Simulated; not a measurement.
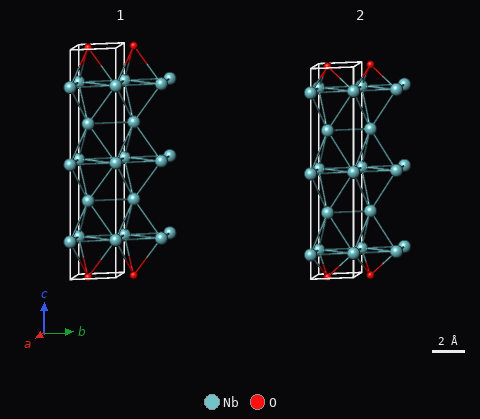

Two geometries of crystalline Nb₅O (a generated structure, set up in P-6m2) (coarse preliminary run), drawn at one scale. One is the start of a relaxation, the other its converged end. Style: ball-and-stick. Shown: the cell of the calculation, repeated 1 × 2 × 1 with one cell outlined, slightly off an axis.

All numbers below come from DFT PBE, scalar-relativistic, plane waves, PAW. Settings: plane-wave cutoff 420 eV; k-point mesh 6 × 6 × 2; occupations gaussian; smearing width 0.1 eV; no spin polarisation; cell and atoms relaxed; force threshold 0.04 eV/Å; at most 70 steps.

Which one is relaxed?

Structure 2 is the relaxed one. The largest moves relative to the cell, 0.65 Å, are those of Nb atoms. O stays in place. The drawn cell changes as follows: a = b 3.075 → 2.892 Å (−5.9 %), c 14.651 → 13.439 Å (−8.3 %); the volume changes by −18.8 %. Some distances before and after: Nb–Nb 4.796 → 3.091 Å, Nb–O 2.983 → 2.275 Å, Nb–Nb 3.075 → 2.892 Å, Nb–Nb 3.032 → 3.108 Å. New near contacts form: Nb–Nb (4.80 → 3.09 Å). The space group stays P-6m2 (No. 187). Over 7 accepted moves (8 points after the start) the energy falls by 5.523 eV per cell of the calculation. The largest force component goes from 2.9 to 0.012 eV/Å. Pressure: −17.64 GPa at the start and −0.11 GPa at the end. At 1 point the geometry stayed and the basis and grid were re-selected for the new cell (energy shift of 7.7 meV per cell of the calculation at most each time). Cost: 70 s on 1 thread of Arm Neoverse V1, on a shared host, peak memory 0.36 GiB.
